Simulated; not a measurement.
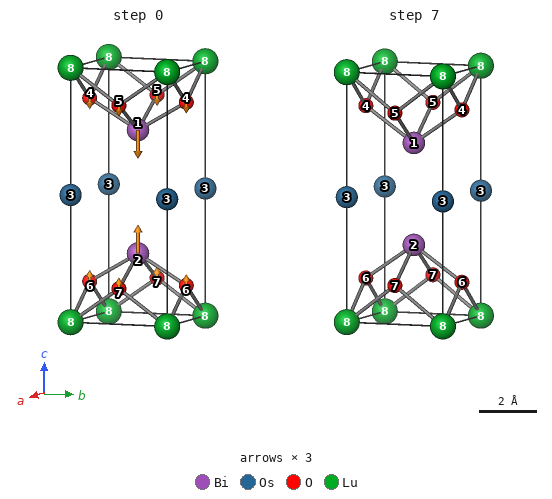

The structure of crystalline LuBi2OsO4 (a generated structure, set up in P4/mmm) before (left) and after (right) a relaxation, at one scale. The orange arrows give the displacements (the part carried along by the change of the cell is left out), magnified 3 times.

Style: ball-and-stick. Shown: the cell of the calculation, slightly off an axis.

The start is a swapped structure.

The calculation used DFT, PAW plane waves, r2SCAN.

Input
```yaml
crystal:
  lattice:
    - [3.65866414, 0.0, 0.0]
    - [0.0, 3.65866414, 0.0]
    - [0.0, 0.0, 9.01981136]
  atoms:
    - { symbol: Bi, position: [0.5, 0.5, 0.7428] }
    - { symbol: Bi, position: [0.5, 0.5, 0.2572] }
    - { symbol: Os, position: [0.0, 0.0, 0.5] }
    - { symbol: O, position: [0.5, 0.0, 0.86] }
    - { symbol: O, position: [0.0, 0.5, 0.86] }
    - { symbol: O, position: [0.5, 0.0, 0.14] }
    - { symbol: O, position: [0.0, 0.5, 0.14] }
    - { symbol: Lu, position: [0.0, 0.0, 0.0] }
  symmetry: { tolerance: 0.0003 }
kpoints:
  mp_grid: { grid: [8, 8, 4], shift: [0, 0, 0] }
magnetization:
  spin_polarized: false
scf:
  occupations: { method: fermi_dirac }
  lower_state_search: "off"
hamiltonian:
  pseudopotentials: { kind: paw }
  xc: r2scan
basis:
  ecutwfc: 500
  fft_grid_basis: typed
relax:
  max_steps: 80
  cell: { p_target: 0.0 }
output:
  forces: true
  stress: true
  eigenvalues: true
  bader: true
  populations: true
  elf: true
  write_potential: true
  volumetric_format: npy
  dos:
    e_range: [-12, 8]
    de: 0.05
    projected: { site_lists: { Bi: [Bi], Lu: [Lu], O: [O], Os: [Os] } }
checkpoint:
  read: saved_state
```

Run as
```bash
dft run input.yaml --threads 2 --pin off --max-ram 3584MiB --backend cpu --events-out ev --progress --plain --runs-dir out
```

What changed between the two?

Answer. The largest moves relative to the cell, 0.34 Å, are those of Bi1 and Bi2. Bi1 goes along −c. By element the largest moves are Bi 0.34 Å, O 0.13 Å. Lu and Os stay in place. The drawn cell changes as follows: a = b 3.659 → 3.642 Å (−0.5 %), c 9.020 → 8.861 Å (−1.8 %); the volume changes by −2.7 %. Some distances before and after: Bi1–O4 2.113 → 2.207 Å, O4–Lu8 2.223 → 2.282 Å. Bond angles that change, for instance: O6–Bi2–O6 120.0° → 111.2°, Bi2–O6–Bi2 120.0° → 111.2°, Lu8–O6–Lu8 110.8° → 105.9°. The space group stays P4/mmm (No. 123). The energy falls by 181 meV per atom in 6 accepted moves (7 points after the start). The largest force component goes from 4.8 to 0.0002 eV/Å. Pressure: 15.48 GPa at the start and 0.00 GPa at the end. The SCF was repeated once at an unchanged geometry on a basis and grid sized afresh for the cell, which shifted the energy by 0.2 meV per atom at most.

The run behind this (8 atoms in its input) took 4.9 min of wall time on 2 threads of Arm Neoverse V1. The host was shared, so the time is rough. The program was a development build.
